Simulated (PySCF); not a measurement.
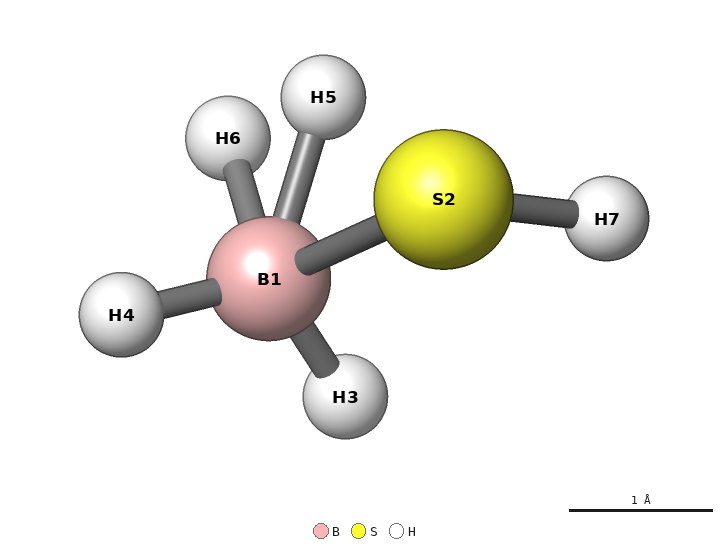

The picture comes from a calculation with PySCF.

The view is orthographic, and the bar gives the scale. Geometry: start.

Reconstruct the coordinates (Å) as seen: x to the right, y up, z towards the viewer, origin at the mean of the atomic positions.

```xyz
7
BH5S
B   -0.46  -0.31  -0.17
S    0.77   0.25   1.31
H    0.08  -1.13  -0.81
H   -1.49  -0.56   0.33
H   -0.07   0.96  -0.28
H   -0.74   0.68  -1.02
H    1.91   0.11   0.64
```

The PBE0-D4/def2-SVP run behind this (7 atoms in its input) took 19 s of wall time on 4 threads of Intel Xeon 6975P-C. The host was shared, so the time is rough.
